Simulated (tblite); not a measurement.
**B2H4: frequency calculation**

The run: frequency calculation of B2H4. Method and program: GFN2-xTB harmonic vibrations, gas phase (tblite 0.8.0).

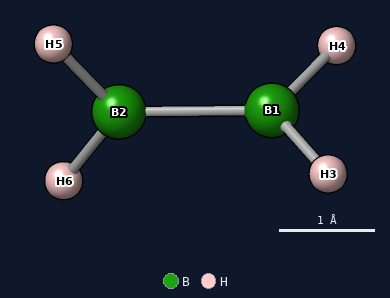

Figure 1. The structure as given in the input (ball-and-stick view, seen on its broad side; atoms are numbered from 1 in the order of the input). Bond lengths as drawn: B–B 1.61 Å and B–H 1.17 Å.

### Input file
```
{"job": {"kind": "ir", "xc": "GFN2-xTB", "basis": "xTB"}, "charge": 0, "multiplicity": 1}
B     -0.805337     0.005532    -0.019945
B      0.809279    -0.003631    -0.008219
H     -1.443312    -0.764614    -0.636356
H     -1.442324     0.783838     0.586157
H      1.455140     0.605687    -0.777005
H      1.439000    -0.618807     0.769008
```

The first line tells a small driver script what to run in tblite; the rest is the geometry in Å.

Hardware: 1 CPU thread, shared host.

Command:
```bash
OMP_NUM_THREADS=1 python <driver script> task.json out
```

### Output
```
mode    cm-1     km/mol
  1     405.2      0.15
  2     405.8      0.15
  3     478.1      0.00
  4     822.8    134.15
  5     823.0    134.39
  6     893.3      0.00
  7    1161.7     12.61
  8    1169.7      0.00
  9    2596.3    142.83
 10    2603.3      9.16
 11    2610.2    120.29
 12    2610.5    124.40
ZPE 99.171  H(298)-E 111.940  G(298)-E 42.665 kJ/mol  S 232.35 J/(mol K)
```

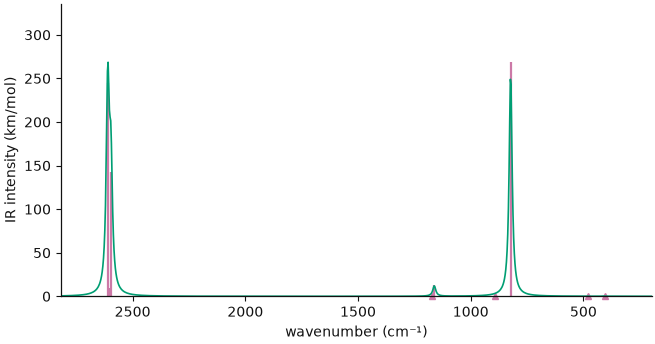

Figure 2. Harmonic infrared spectrum, unscaled: sticks (degenerate modes added up, dark ones marked on the axis) with a Lorentzian envelope of 16 cm⁻¹ full width, scaled to the tallest stick. 12 modes from 405 to 2610 cm⁻¹, none imaginary. The strongest line is at 823 cm⁻¹ (269 km/mol). All modes, in cm⁻¹ (km/mol): 405 (0.1), 406 (0.1), 478 (0.0), 823 (134), 823 (134), 893 (0.0), 1162 (12.6), 1170 (0.0), 2596 (143), 2603 (9.2), 2610 (120), 2610 (124).

### Results in brief

```json
{"quantity": "outcome", "value": "converged"}
{"quantity": "total energy", "value": "−121.3423 eV"}
{"quantity": "zero-point energy", "value": "23.7020 kcal/mol"}
{"quantity": "peak memory", "value": "0.37 GiB"}
```

Timing: the GFN2-xTB harmonic vibrations run behind this (6 atoms in its input) took 0.07 s (wall time) on one thread of Arm Neoverse V2. The machine was shared with other jobs.
